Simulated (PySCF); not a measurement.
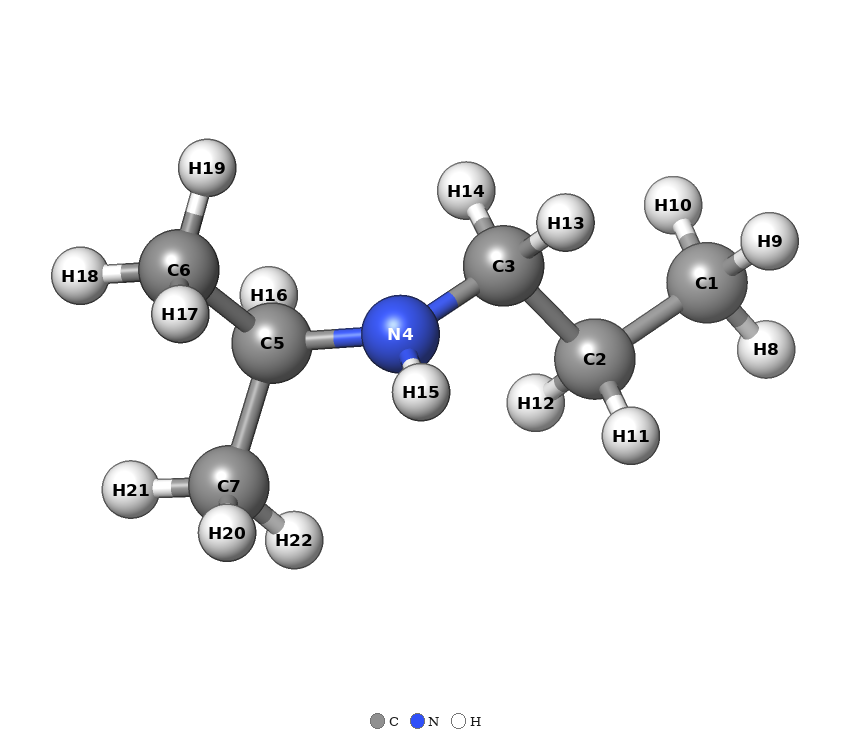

Charge +1, doublet. Computed geometry: GFN2-xTB optimisation. No frequency run is at hand to confirm it as a minimum. Method: UKS B3LYP, pcH-1 on C H N, non-relativistic (PySCF 2.14.0). Fermi-contact and spin-dipolar terms alone, no spin-orbit part.

Which nucleus has the largest dipolar (anisotropic) hyperfine coupling?

14N at N4: principal values −37.6, −37.4, 75.0 MHz.

List the isotropic and dipolar parts for the nuclei with the largest dipolar parts, one of each equivalent set.

| atom | isotope | a_iso (MHz) | dipolar part (MHz) |
| --- | --- | --- | --- |
| N4 | 14N | 36.0 | −37.6, −37.4, 75.0 |
| H15 | 1H | −55.5 | −42.2, −10.1, 52.3 |
| C2 | 13C | 47.8 | −13.4, −13.3, 26.7 |
| C6 | 13C | 51.8 | −9.6, −9.5, 19.1 |
| C7 | 13C | 28.0 | −5.7, −5.6, 11.3 |
| C3 | 13C | −31.2 | −8.3, −2.5, 10.9 |
| H13 | 1H | 90.7 | −6.3, −4.0, 10.3 |
| H11 | 1H | −8.0 | −7.2, −1.7, 8.9 |

Timing: the PySCF run behind this (22 atoms in its input) needed 2.4 min (wall time) on one thread (processor not recorded).
